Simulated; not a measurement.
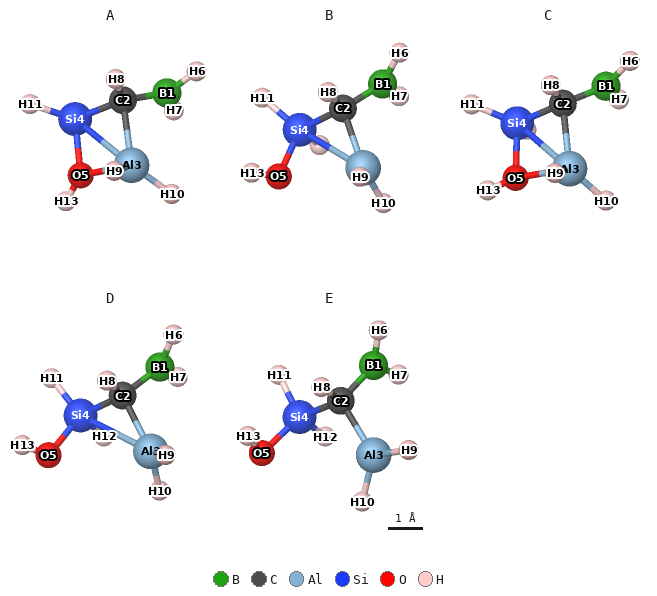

5 geometries from one relaxation of CH$_{8}$AlBOSi, in shuffled order. A ball-and-stick model, seen at a tilt.

The run was meant to prepare an end point of a later path (hydrogen shift) calculation, from a guessed geometry; whether the relaxed structure still is that end point isn't judged here.

The calculation used RKS B3LYP-D4/def2-SVP. (no spin polarisation; force threshold 0.02 eV/Å; at most 50 steps)

Put them in the order of the run, from the start to the converged end.

Answer. E, D, B, C, A. They are steps 0, 6, 10, 15, 31, at +28.0 kcal/mol, +19.0 kcal/mol, +15.0 kcal/mol, +2.72 kcal/mol relative to the last. Over 29 accepted moves (31 points after the start) the energy falls by 28.0 kcal/mol. Largest force component: 2 eV/Å at the start, 0.0078 eV/Å at the end. The line search rejected the trial steps at points 19, 29 of the run, counted from 0. The atom that moves furthest after the best rigid fit is H9 (2.29 Å). By element the largest moves are H 2.29 Å, O 1.17 Å, Al 0.72 Å, B 0.55 Å, Si 0.54 Å, C 0.54 Å. Some distances before and after: Al3–O5 3.638 → 1.971 Å, Al3–Si4 3.160 → 2.776 Å, Si4–O5 1.656 → 1.772 Å, C2–Al3 2.003 → 2.100 Å. New bonds form, among them: Al3–O5 (3.64 → 1.97 Å). Bond angles that change, for instance: Si4–O5–H13 100.4° → 128.3°, Al3–C2–Si4 109.3° → 89.6°, C2–Si4–O5 113.4° → 94.1°. Among other motions, torsion angles change about Si4–O5 by about 130°.

Cost: the B3LYP-D4/def2-SVP relaxation behind this (13 atoms in its input) needed 2.4 min on 2 threads of Intel Xeon Platinum 8259CL (Skylake/Cascade Lake), with a peak memory of 0.3 GiB. The command was `dft run input.yaml --threads 2 --pin off --max-ram 3072MiB --backend cpu --events-out ev --progress --plain --runs-dir out`. The host was shared with other jobs. The program was a development build.
